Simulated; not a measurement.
# Settings and their price: HfO2(111) slab (54 atoms)

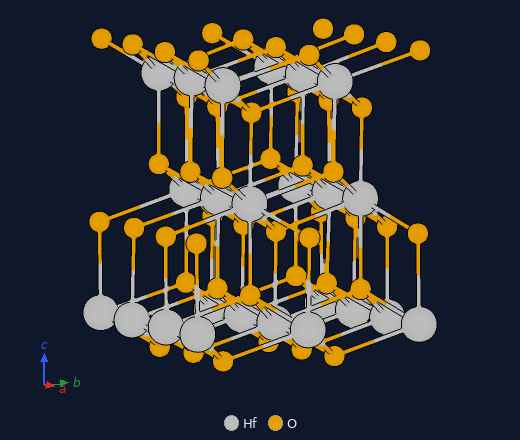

The cell (hafnium light grey, oxygen orange). Bonds to atoms that aren't drawn are left out. Some periodic images of atoms are drawn too.

The cell holds 54 atoms: 18 Hf and 36 O. Its edges and angles: a = 10.776 Å, b = 7.184 Å, c = 17.332 Å, α = 90.0°, β = 90.0°, γ = 120.0°. It derives from HfO2 (fluorite-type). Fluorite-type HfO2 (a = 5.08 Å), (111) slab of 3 repeat layers, 3 x 2 surface cells, 10 Å of vacuum; not relaxed, displaced by a Gaussian of 0.02 Å. Vacuum lies along c.

Geometry: as built.

Reference run: Kohn-Sham DFT, PBE, PAW (set soft_2), plane waves, cutoff 420 eV, k-mesh 1×2×1, fixed occupations.

```
r.m.s. force component                           : 0.4242 eV/Å
gap (highest filled to lowest empty level) : 4.118 eV
SCF cycles                                       : 10
time                                             : 58 s on 4 threads of Arm Neoverse V2, shared host
```

Q: Estimate how much each variant changes the results, and its time and memory.
- support functions low
- functional RPBE
- isolated slab (cell lengthened by the program)
- functional PBEsol

Each row is set against the plane-wave reference (Kohn-Sham DFT, PBE, PAW (set soft_2), plane waves; r.m.s. force component 0.424 eV/Å). Energies are set beside the reference only for runs with its functional, potentials and electron count. Times are for 4 threads of Arm Neoverse V2, shared host. The reference's time includes the DOS and grids, which some other runs skip.

```
                                           run  Δ force, r.m.s. (meV/Å)  share of r.m.s. force (%)  Δ energy (meV/atom)  Δ gap (eV)  cycles     time  host memory (GiB)
                                     reference                        -                          -                    -           -      10     58 s                4.1
                         support functions low                     1.25                      0.294                -6.68      7.0e-4      15  4.6 min                4.1
                               functional RPBE                     71.0                       16.7                    -      0.0809      10     48 s                4.1
isolated slab (cell lengthened by the program)                     1.65                      0.388              -0.0818     -7.0e-4       9    2 min                5.2
                             functional PBEsol                      111                       26.2                    -      -0.097      10     46 s                4.0
```

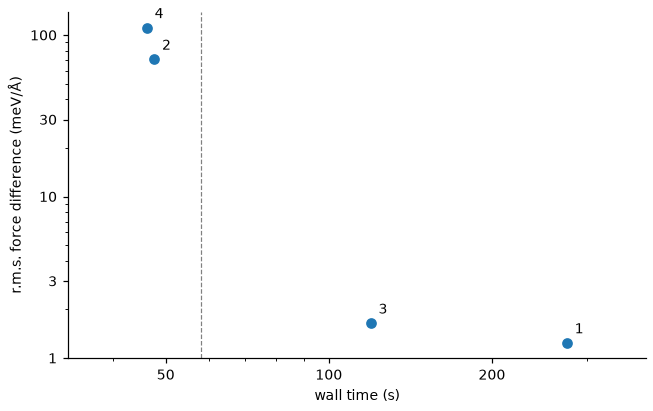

Force difference from the reference against wall time; the dashed line marks the reference's time. Points: 1 support functions low; 2 functional RPBE; 3 isolated slab (cell lengthened by the program); 4 functional PBEsol.

Among the changes of functional, dispersion, potentials or spin set against this reference, functional PBEsol moves the forces most, by 111 meV/Å r.m.s. (26 %). The setting support functions low changes forces by 1.2 meV/Å r.m.s. At 54 atoms the run with support functions low takes roughly 4.7 times the time of plane waves (whose run also made extra analyses, so the like-for-like ratio is larger), in 15 SCF cycles against 10. Differences between support functions and plane waves include what basis error the plane-wave run still has. 

[Logs are printed without paths, hosts, clocks, repeated set-up lines and the standing remarks that a program may print on its own settings, such as how far it seeks lower states.]

[Hosts, paths, dates, database ids (printed as entryN), source tags and the programs' standing remarks are cut or masked in the printed files.]
